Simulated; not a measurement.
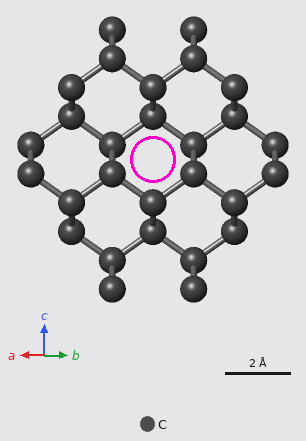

Perfect C. A ball-and-stick model of the atoms within 4.6 Å of one point, in a slice 3.4 Å thick across the line of sight, seen along [110].

All numbers below come from an electronic-structure code, DFT, PBEsol, PAW, plane waves. Settings: plane-wave cutoff 420 eV; k-point mesh 1 × 1 × 1; mesh shifted by (0.25, 0.25, 0.25); no spin polarisation. Fermi-Dirac smearing of 0.01 eV. The axes drawn are those of the host's conventional cell.

An extra oxygen atom is put between the host's atoms (an interstitial) at the ringed place, in charge state 0. The supercell has 64 sites, and the atoms are relaxed at the host's cell.

Predict the relaxed surroundings of the defect.

Answer. The O atom starts with 6 C at 1.47 Å around its place and ends with 2 C at 1.27 Å. Of the host's atoms, a carbon atom moves furthest from its site, by 0.41 Å. The O atom itself moves 0.78 Å from where it was put.

The relaxed defect, seen from the same direction:

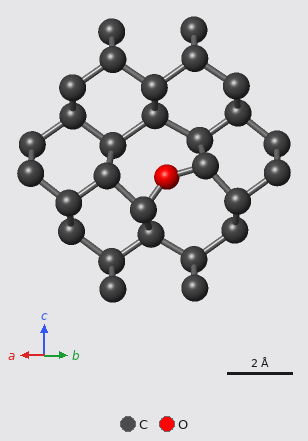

Limits of the set-up: the periodic images lie only 7.1 Å apart, so the values are limited by the cell's size.

Time and hardware: a run of the PBEsol relaxation behind this (65 atoms in its input) took 30 s of wall time on 7 threads of Arm Neoverse V2. The command was `dft run in.yaml --threads 7 --pin off --max-ram 13300MiB --runs-dir r --events-out ev --progress --plain`. The machine was shared, and the program was a development build.
